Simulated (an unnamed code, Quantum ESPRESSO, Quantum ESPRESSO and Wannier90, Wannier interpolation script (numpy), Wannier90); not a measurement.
## 2H MoBr2 monolayer: intrinsic Hall effects

Wanted: a Wannier model of 2H MoBr2 monolayer with spin–orbit coupling, checked against the run, and its Hall response.

Calculated with Quantum ESPRESSO and Wannier90; PBE with U = 1 eV on Mo, plane waves, spinors with spin–orbit coupling; Wannier interpolation.

## (1) The starting structure

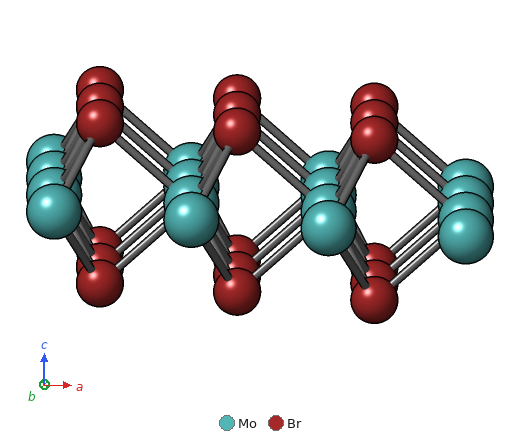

The starting structure, seen nearly edge on (molybdenum teal, bromine red). 3×3×1 cells are drawn. Bonds to atoms that aren't drawn are left out. Some periodic images of atoms are drawn too.

The cell holds 3 atoms: 1 Mo and 2 Br. Cell: a = 3.491 Å, b = 3.491 Å, c = 16.550 Å, α = 90.0°, β = 90.0°, γ = 120.0°. own sheet built from covalent radii, 13 A of vacuum; start for a relaxation. Vacuum lies along c.

 

## (2) Coarse relaxation

The built sheet is only a guess, so atoms and in-plane cell are relaxed first, cheaply: no spin–orbit coupling and a coarse mesh. The height of the cell is held.

input.yaml

```yaml
crystal:
  lattice:
    - [3.49076, 0.0, 0.0]
    - [-1.74538, 3.023087, 0.0]
    - [0.0, 0.0, 16.55]
  atoms:
    - { symbol: Mo, position: [0.0, 0.0, 0.5], spin: 2.0 }
    - { symbol: Br, position: [0.33333333, 0.66666667, 0.60721453] }
    - { symbol: Br, position: [0.33333333, 0.66666667, 0.39278547] }
magnetization:
  spin_polarized: true
kpoints:
  mp_grid: { grid: [6, 6, 1] }
scf:
  occupations: { method: fermi_dirac, width: 0.05 }
  max_iter: 100
hamiltonian:
  xc: pbe
  hubbard: { sites: [{ species: Mo, l: d, u_eff: 1.0 }] }
relax:
  adjacent_minimum: "off"
  f_tol: 0.05
  max_steps: 40
  cell: { fix: [c, alpha, beta] }
```

Started as:

```sh
dft run input.yaml --threads 4 --pin off --max-ram 10240MiB --backend cpu --events-out ev --progress --plain --runs-dir out
```

Numbers of over 12 decimals in the logs are rounded to 6 here.

Log:

```text
Mo: projections on atomic orbitals take those of the free atom [Ar 3d10] 4s2 4p6 4d5 5s1, of charge +0.00 (hamiltonian.pseudopotentials.projection_atoms); the dataset's partial waves leave at most 6.0e-6 of an orbital's norm unspanned inside its sphere
[...]
cell:  # Å, volume = 181.3613 Å³
    - [3.557198, 7.376073948544095e-18, 0]
    - [-1.778599, 3.080624, 0]
    - [0, 0, 16.55]
  atoms:
    - { symbol: Mo, position: [3.7007434429898756e-17, 3.2895496857430816e-17, 0.500000] }
    - { symbol: Br, position: [0.333333, 0.666667, 0.604175] }
    - { symbol: Br, position: [0.333333, 0.666667, 0.395825] }
[key lines of the parts left out:]
SCF converged after 8 iterations
Magnetization: 2.0140 μB (15.0070 up, 12.9930 down)
Free energy (F): -10521.165129 eV
Fermi energy:    1.392279 eV
P = ⅓ Tr σ = 0.0292 GPa (0.292 kbar)
```

The job ended after 6.7 s (4 threads of Arm Neoverse V2, shared host; peak memory 0.46 GiB).

The steps of the relaxation:

| step | energy less that of the first step (eV) | largest force component (eV/Å) | pressure (GPa) | volume (Å³) |
| --- | --- | --- | --- | --- |
| 1 | 0.0000 | 0.1824 | 0.18 | 174.65 |
| 2 | -0.0081 | 0.3198 | 0.42 | 183.57 |
| 3 | -0.0210 | 0.0214 | 0.10 | 180.83 |
| 4 | -0.0212 | 0.0071 | 0.03 | 181.36 |
| 5* | -0.0215 | 0.0071 | 0.03 | 181.36 |

Relaxation steps marked * repeat the geometry before them on a plane-wave basis chosen anew for their cell, so energy and pressure can jump there.

The run keeps the 12 symmetry operations that it works with, so distortions that break them were not tested.

| cell as run | before | after | change |
| --- | --- | --- | --- |
| a (Å) | 3.491 | 3.557 | +1.9 % |
| b (Å) | 3.491 | 3.557 | +1.9 % |

The atoms that moved most (Å, along periodic axes as changes of fractional coordinates times the final cell, across vacuum about the mean position):

| atom | dx | dy | dz | length |
| --- | --- | --- | --- | --- |
| Br3 | 0.000 | 0.000 | 0.050 | 0.050 |
| Br2 | 0.000 | 0.000 | -0.050 | 0.050 |

The relaxed structure:

```xyz
3
Lattice="3.5572 0.0000 0.0000 -1.7786 3.0806 0.0000 0.0000 0.0000 16.5500" Properties=species:S:1:pos:R:3
Mo    0.0000    0.0000    8.2750
Br    0.0000    2.0537    9.9991
Br    0.0000    2.0537    6.5509
```

## (3) Relaxation

A finer mesh and a tighter force limit finish the relaxation; a new start also renews the basis for the changed cell.

input.yaml, the sections that differ from step 2:

```yaml
crystal:
  lattice:
    - [3.557197861, 0.0, 0.0]
    - [-1.7785989305, 3.0806237139, 0.0]
    - [0.0, 0.0, 16.55]
  atoms:
    - { symbol: Mo, position: [0.0, 0.0, 0.5], spin: 2.0 }
    - { symbol: Br, position: [0.3333333333, 0.6666666667, 0.6041745883] }
    - { symbol: Br, position: [0.3333333333, 0.6666666667, 0.3958254117] }
kpoints:
  mp_grid: { grid: [8, 8, 1] }
relax:
  adjacent_minimum: "off"
  f_tol: 0.01
  max_steps: 60
  cell: { fix: [c, alpha, beta] }
# magnetization, scf, hamiltonian: as in step 2
```

Log:

```text
[...]
Crystal: 3 atoms, lattice volume = 181.361 Å³
Basis set: ecut = 420 eV, 3493 PW (Γ), exchange–correlation on 48×48×240 points (8 copies of the dense FFT grid, shifted against one another)
Bands: 19, of which v1, the nominal top of the filled ones, is band 14 counted from 1 (13 counted from 0)
Symmetry: 12 space group operations
[...]
Occupation matrices written to <dir>
--- Relaxed structure (3 steps of the walk, 2 accepted, 1 SCFs on fresh bases) ---
[...]
cell:  # Å, volume = 181.2710 Å³
    - [3.556312, 0.0, 0]
    - [-1.778156, 3.079857, 0]
    - [0, 0, 16.55]
  atoms:
    - { symbol: Mo, position: [0, -2.878355989888597e-17, 0.500000] }
    - { symbol: Br, position: [0.333333, 0.666667, 0.604082] }
    - { symbol: Br, position: [0.333333, 0.666667, 0.395918] }
[key lines of the parts left out:]
SCF converged after 5 iterations
Magnetization: 2.0002 μB (15.0001 up, 12.9999 down)
Free energy (F): -10521.169598 eV
Fermi energy:    1.403444 eV
P = ⅓ Tr σ = -0.0008 GPa (-0.008 kbar)
```

Wall time 6.3 s (4 threads); peak memory 0.47 GiB; 23 s of CPU time.

Little changed from the start: no atom moved by 0.005 Å and no cell edge by 0.1 %.

The relaxations use PAW potentials, the runs below norm-conserving ones.

## (4) SCF on spinors

Without spin–orbit coupling the anomalous Hall conductivity of a collinear magnet vanishes, so the run uses two-component states. It also sets the energy scale for the windows of the Wannier step. With the coupling on, the direction of the moments lowers the symmetry and decides which components may be finite.

Starting order: parallel moments, majority spin along (0.00, 0.00, 1.00).

scf.in

```
&control
  calculation = 'scf', prefix = 'w', outdir = './tmp', pseudo_dir = './pseudo'
/
&system
  ibrav = 0, nat = 3, ntyp = 2
  ecutwfc = 68
  occupations = 'smearing', smearing = 'fd', degauss = 0.003675
  nbnd = 39
  noncolin = .true., lspinorb = .true.
  starting_magnetization(1) = 0.214, angle1(1) = 0.0000, angle2(1) = 0.0000
/
&electrons
  conv_thr = 1e-09, mixing_beta = 0.4, mixing_mode = 'local-TF', electron_maxstep = 100
/
CELL_PARAMETERS angstrom
 3.55631207 0.00000000 0.00000000
 -1.77815604 3.07985660 0.00000000
 0.00000000 0.00000000 16.55000000
ATOMIC_SPECIES
 Mo 1.0 Mo.upf
 Br 1.0 Br.upf
ATOMIC_POSITIONS crystal
 Mo 0.00000000 -0.00000000 0.50000000
 Br 0.33333333 0.66666667 0.60408192
 Br 0.33333333 0.66666667 0.39591808
K_POINTS automatic
 9 9 1 0 0 0
HUBBARD ortho-atomic
 U Mo-4d 1.0
```

Started as:

```sh
OMP_NUM_THREADS=1 mpirun -n 4 pw.x -nk 4 -in scf.in > scf.out
```

Log:

```text
[excerpt: banner, timings and solver notes left out]
Program PWSCF v.7.5 starts
     bravais-lattice index     =            0
     lattice parameter (alat)  =       6.7205  a.u.
     unit-cell volume          =    1223.2774 (a.u.)^3
     number of atoms/cell      =            3
     number of atomic types    =            2
     number of electrons       =        28.00
     number of Kohn-Sham states=           39
     kinetic-energy cutoff     =      68.0000  Ry
     charge density cutoff     =     272.0000  Ry
     scf convergence threshold =      1.0E-09
     mixing beta               =       0.4000
     number of iterations used =            8  local-TF  mixing
     Exchange-correlation= PBE
                           (   1   4   3   4   0   0   0)
     Noncollinear calculation with spin-orbit
     Hubbard projectors: ortho-atomic
     Hubbard parameters of DFT+U (Dudarev formulation) in eV:
     U(Mo-4d) =  1.0000
     Internal variables: lda_plus_u =T, lda_plus_u_kind = 0
     Internal variables: orbital_resolved =F, hub_pot_fix =F, apply_U = F
     celldm(1)=   6.720456  celldm(2)=   0.000000  celldm(3)=   0.000000
     celldm(4)=   0.000000  celldm(5)=   0.000000  celldm(6)=   0.000000
     crystal axes: (cart. coord. in units of alat)
               a(1) = (   1.000000   0.000000   0.000000 )
               a(2) = (  -0.500000   0.866025   0.000000 )
               a(3) = (   0.000000   0.000000   4.653697 )
     reciprocal axes: (cart. coord. in units 2 pi/alat)
               b(1) = (  1.000000  0.577350 -0.000000 )
               b(2) = (  0.000000  1.154701  0.000000 )
               b(3) = (  0.000000 -0.000000  0.214883 )
     PseudoPot. # 1 for Mo read from file:
     ./pseudo/Mo.upf
     Pseudo is Norm-conserving + core correction, Zval = 14.0
     Generated using ONCVPSP code by D. R. Hamann
     PseudoPot. # 2 for Br read from file:
     ./pseudo/Br.upf
     Pseudo is Norm-conserving + core correction, Zval =  7.0
     Generated using ONCVPSP code by D. R. Hamann
     atomic species   valence    mass     pseudopotential
     Mo               14.00     1.00000     Mo( 1.00)
     Br                7.00     1.00000     Br( 1.00)
     12 Sym. Ops. (no inversion) found
   Cartesian axes
     site n.     atom                  positions (alat units)
         1        Mo     tau(   1) = (   0.0000000   0.0000000   2.3268487  )
[... cut ...]
    -1.1093   0.6979   0.7717   1.2017   1.8199   2.3370   2.5322   2.7499
     3.1750   3.3456   5.8742   6.3921   6.4433   6.6161   6.9693
          k =-0.2222 0.5132 0.0000 ( 11588 PWs)   bands (ev):
   -60.5214 -59.3216 -36.1451 -35.6830 -33.8877 -33.2428 -33.2418 -32.4427
   -15.1804 -15.0908 -15.0134 -14.9560  -5.2227  -5.0825  -5.0000  -4.6565
    -4.4795  -4.1099  -3.8321  -3.7204  -3.6962  -3.6223  -3.0116  -2.8588
    -0.8386   0.6069   0.9855   1.5709   2.0859   2.4047   2.5618   2.9245
     3.3465   3.4451   5.5396   5.9995   6.8306   7.2274   7.7118
          k =-0.3333 0.5774 0.0000 ( 11619 PWs)   bands (ev):
   -60.5206 -59.3212 -36.1484 -35.6831 -33.8911 -33.2432 -33.2427 -32.4492
   -15.1359 -15.0405 -14.9854 -14.9273  -5.0836  -4.8519  -4.8375  -4.6206
    -4.5041  -4.4670  -4.1459  -4.0376  -3.8969  -3.7347  -3.1294  -2.9122
    -0.6034   0.3752   1.3972   1.7835   2.1041   2.1058   2.6030   2.8850
     3.4449   3.5664   6.0055   6.0396   6.4305   6.4430   8.4494
     the Fermi energy is     1.4342 ev
!    total energy              =    -203.39865564 Ry
     estimated scf accuracy    <          1.5E-10 Ry
     smearing contrib. (-TS)   =      -0.00085066 Ry
     internal energy E=F+TS    =    -203.39780499 Ry
     The total energy is F=E-TS. E is the sum of the following terms:
     one-electron contribution =    -733.89929434 Ry
     hartree contribution      =     369.21403456 Ry
     xc contribution           =     -41.35668543 Ry
     ewald contribution        =     202.58427136 Ry
     Hubbard energy            =       0.05986886 Ry
     total magnetization       =     0.00     0.00     2.00 Bohr mag/cell
     absolute magnetization    =     2.04 Bohr mag/cell
     convergence has been achieved in  15 iterations
     XML data file, charge density, pseudopotentials, collected wavefunctions
     Called by init_run:
     Called by electrons:
     Called by c_bands:
     Called by *egterg:
     Called by h_psi:
     General routines
     Parallel routines
     Hubbard U routines
=------------------------------------------------------------------------------=
   JOB DONE.
=------------------------------------------------------------------------------=
Note: The following floating-point exceptions are signalling: IEEE_UNDERFLOW_FLAG
Note: The following floating-point exceptions are signalling: IEEE_UNDERFLOW_FLAG
Note: The following floating-point exceptions are signalling: IEEE_UNDERFLOW_FLAG
Note: The following floating-point exceptions are signalling: IEEE_UNDERFLOW_FLAG
Note: The following floating-point exceptions are signalling: IEEE_UNDERFLOW_FLAG
Note: The following floating-point exceptions are signalling: IEEE_UNDERFLOW_FLAG
Note: The following floating-point exceptions are signalling: IEEE_UNDERFLOW_FLAG
```

Read from the output:

```
Fermi energy           : 1.434 eV
magnetization          : 0, 0, 2 μB
absolute magnetization : 2.04 μB
```

Spin moment in the sphere by atom:

| atom | x (μB) | y (μB) | z (μB) | size |
| --- | --- | --- | --- | --- |
| Mo1 | 0.00 | 0.00 | 1.57 | 1.57 |
| Br2 | 0.00 | 0.00 | 0.04 | 0.04 |
| Br3 | 0.00 | 0.00 | 0.04 | 0.04 |

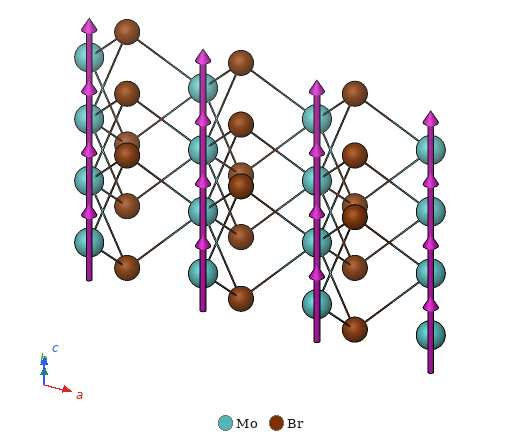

Spin moment in the sphere as arrows, the longest 1.57 μB. Bonds to atoms that aren't drawn are left out. 3×3×1 cells are drawn. Some periodic images of atoms are drawn too.

The run ends ferromagnetic, in the typed pattern.

## (5) Reference path

A path that lies mostly off the mesh serves as the test of the interpolation.

bands.in

```
&control
  calculation = 'bands', prefix = 'w', outdir = './tmp', pseudo_dir = './pseudo', verbosity = 'low'
/
&system
  ibrav = 0, nat = 3, ntyp = 2
  ecutwfc = 68
  occupations = 'smearing', smearing = 'fd', degauss = 0.003675
  nbnd = 39
  noncolin = .true., lspinorb = .true.
  starting_magnetization(1) = 0.214, angle1(1) = 0.0000, angle2(1) = 0.0000
/
&electrons
  conv_thr = 1e-09, mixing_beta = 0.4, mixing_mode = 'local-TF', electron_maxstep = 100, diago_full_acc = .true.
/
CELL_PARAMETERS angstrom
 3.55631207 0.00000000 0.00000000
 -1.77815604 3.07985660 0.00000000
 0.00000000 0.00000000 16.55000000
ATOMIC_SPECIES
 Mo 1.0 Mo.upf
 Br 1.0 Br.upf
ATOMIC_POSITIONS crystal
 Mo 0.00000000 -0.00000000 0.50000000
 Br 0.33333333 0.66666667 0.60408192
 Br 0.33333333 0.66666667 0.39591808
K_POINTS crystal_b
4
 0.00000000 0.00000000 0.00000000 10
 0.50000000 0.00000000 0.00000000 10
 0.33333333 0.33333333 0.00000000 10
 0.00000000 0.00000000 0.00000000 10
HUBBARD ortho-atomic
 U Mo-4d 1.0
```

Started as:

```sh
OMP_NUM_THREADS=1 mpirun -n 4 pw.x -nk 4 -in bands.in > bands.out
```

Log:

```text
[excerpt: banner, timings and solver notes left out]
[banner, memory and clock lines left out]
     bravais-lattice index     =            0
     lattice parameter (alat)  =       6.7205  a.u.
     unit-cell volume          =    1223.2774 (a.u.)^3
     number of atoms/cell      =            3
     number of atomic types    =            2
     number of electrons       =        28.00
     number of Kohn-Sham states=           39
     kinetic-energy cutoff     =      68.0000  Ry
     charge density cutoff     =     272.0000  Ry
     Exchange-correlation= PBE
[...]
     Hubbard U routines
Note: The following floating-point exceptions are signalling: IEEE_UNDERFLOW_FLAG
Note: The following floating-point exceptions are signalling: IEEE_UNDERFLOW_FLAG
Note: The following floating-point exceptions are signalling: IEEE_UNDERFLOW_FLAG
Note: The following floating-point exceptions are signalling: IEEE_UNDERFLOW_FLAG
Note: The following floating-point exceptions are signalling: IEEE_UNDERFLOW_FLAG
Note: The following floating-point exceptions are signalling: IEEE_UNDERFLOW_FLAG
Note: The following floating-point exceptions are signalling: IEEE_UNDERFLOW_FLAG
```

## (6) Non-self-consistent run

This interface needs every point of a uniform mesh, without symmetry, and many empty states for the outer window.

nscf.in

```
&control
  calculation = 'nscf', prefix = 'w', outdir = './tmp', pseudo_dir = './pseudo', verbosity = 'low'
/
&system
  ibrav = 0, nat = 3, ntyp = 2
  ecutwfc = 68
  occupations = 'smearing', smearing = 'fd', degauss = 0.003675
  nbnd = 102
  noncolin = .true., lspinorb = .true.
  starting_magnetization(1) = 0.214, angle1(1) = 0.0000, angle2(1) = 0.0000
  nosym = .true., noinv = .true.
/
&electrons
  conv_thr = 1e-09, mixing_beta = 0.4, mixing_mode = 'local-TF', electron_maxstep = 100, diago_full_acc = .true.
/
CELL_PARAMETERS angstrom
 3.55631207 0.00000000 0.00000000
 -1.77815604 3.07985660 0.00000000
 0.00000000 0.00000000 16.55000000
ATOMIC_SPECIES
 Mo 1.0 Mo.upf
 Br 1.0 Br.upf
ATOMIC_POSITIONS crystal
 Mo 0.00000000 -0.00000000 0.50000000
 Br 0.33333333 0.66666667 0.60408192
 Br 0.33333333 0.66666667 0.39591808
K_POINTS crystal
25
 0.0000000000 0.0000000000 0.0000000000 0.04000000
 0.0000000000 0.2000000000 0.0000000000 0.04000000
 0.0000000000 0.4000000000 0.0000000000 0.04000000
 ... (the rest of the uniform mesh)
HUBBARD ortho-atomic
 U Mo-4d 1.0
```

Started as:

```sh
OMP_NUM_THREADS=1 mpirun -n 4 pw.x -nk 4 -in nscf.in > nscf.out
```

Log:

```text
[excerpt: banner, timings and solver notes left out]
[banner, memory and clock lines left out]
     bravais-lattice index     =            0
     lattice parameter (alat)  =       6.7205  a.u.
     unit-cell volume          =    1223.2774 (a.u.)^3
     number of atoms/cell      =            3
     number of atomic types    =            2
     number of electrons       =        28.00
     number of Kohn-Sham states=          102
     kinetic-energy cutoff     =      68.0000  Ry
     charge density cutoff     =     272.0000  Ry
[...]
Hubbard U routines
Note: The following floating-point exceptions are signalling: IEEE_UNDERFLOW_FLAG
Note: The following floating-point exceptions are signalling: IEEE_UNDERFLOW_FLAG
Note: The following floating-point exceptions are signalling: IEEE_UNDERFLOW_FLAG
Note: The following floating-point exceptions are signalling: IEEE_UNDERFLOW_FLAG
Note: The following floating-point exceptions are signalling: IEEE_UNDERFLOW_FLAG
Note: The following floating-point exceptions are signalling: IEEE_UNDERFLOW_FLAG
Note: The following floating-point exceptions are signalling: IEEE_UNDERFLOW_FLAG
[key lines of the parts left out:]
the Fermi energy is     1.4591 ev
```

## (7) The interface to Wannier90

Overlaps between neighbouring points give spreads and the position operator; the spin matrices serve the spin current.

pw2wan.in

```
&inputpp
  outdir = './tmp', prefix = 'w', seedname = 'w'
  write_mmn = .true., write_amn = .true., write_spn = .true., spn_formatted = .true.
/
```

Started as:

```sh
OMP_NUM_THREADS=1 mpirun -n 4 pw2wannier90.x -in pw2wan.in > pw2wannier90.out
```

Log:

```text
[excerpt: banner, timings and solver notes left out]
[banner, memory and clock lines left out]
     Reading nscf_save data
     ./tmp/w.save/
     IMPORTANT: XC functional enforced from input :
     Exchange-correlation= PBE
                           (   1   4   3   4   0   0   0)
     Any further DFT definition will be discarded
     Please, verify this is what you really want
     Reading collected, re-writing distributed wavefunctions
      Spin CASE ( non-collinear )
  Wannier mode is: standalone
  -----------------
  *** Reading nnkp
  -----------------
[...]
0.000000    0.000000    2.326849  2  1  1    1.000000
[... cut ...]
  *** Compute  A projections
  Number of local k points =       25
  AMN calculated
  ---------------
  *** Compute  M
  ---------------
  Number of local k points =       25
  MMN calculated
  ------------------
  *** Compute  Spin
  ------------------
  Number of local k points =       25
  SPIN calculated
  *** Orbital terms are not computed
  *** SHC terms are not computed
  ----------------
  *** Write bands
  ----------------
  *** Plot info is not printed
  *** Parity info is not printed
  ------------
  *** Stop pp
  ------------
     Internal routines:
     Internal routines:
```

(Continued in part 2 of 3.)

[Logs and program files are shortened in this print: banners, set-up blocks, solver, clock and traceback lines can be left out without a mark of their own.]

[Logs are printed without paths, hosts, clocks, repeated set-up lines and the standing remarks that a program may print on its own settings, such as how far it seeks lower states.]

[Hosts, paths, dates, database ids (printed as entryN), source tags and the programs' standing remarks are cut or masked in the printed files.]

[Where a cell is said to come from a database of computed structures, the database is the Materials Project.]

[Lattice constants of own cells that a recipe calls measured were typed without a cited source.]
